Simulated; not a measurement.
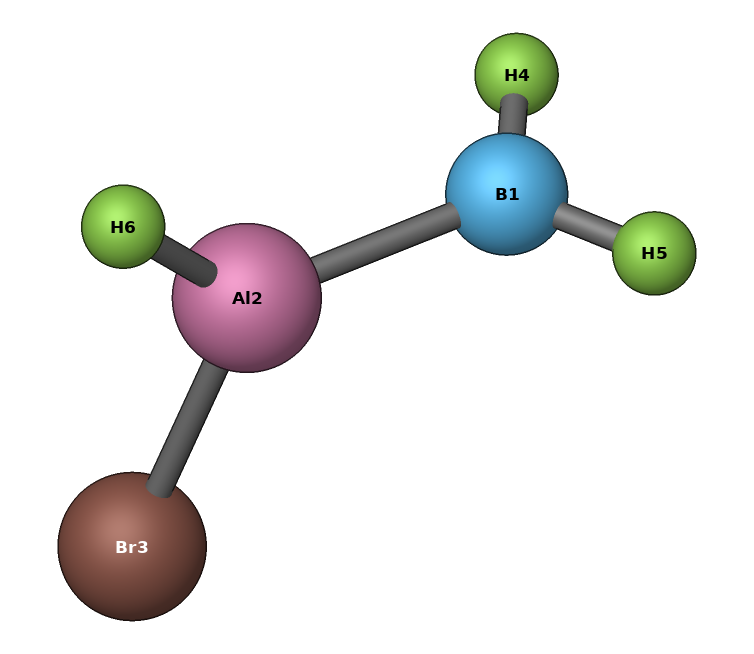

The questions are on Mulliken charges. The computed structure is the end point of a PBE0-D4/def2-TZVP optimisation. No frequency run is at hand to confirm it as a minimum. Method: RKS PBE0-D4/def2-TZVP.

Give the Mulliken charges atom by atom.

```json
{"atom": "B1", "value (e)": "−0.12"}
{"atom": "Al2", "value (e)": "0.39"}
{"atom": "Br3", "value (e)": "−0.27"}
{"atom": "H4", "value (e)": "0.04"}
{"atom": "H5", "value (e)": "0.04"}
{"atom": "H6", "value (e)": "−0.08"}
```

Mulliken values depend strongly on the basis set and can even reverse the polarity of a bond.

Cost: the PBE0-D4/def2-TZVP relaxation behind this (6 atoms in its input) took 43 s (wall time) on 2 threads of Arm Neoverse V2. The host was shared, so the time is rough. The program was a development build.
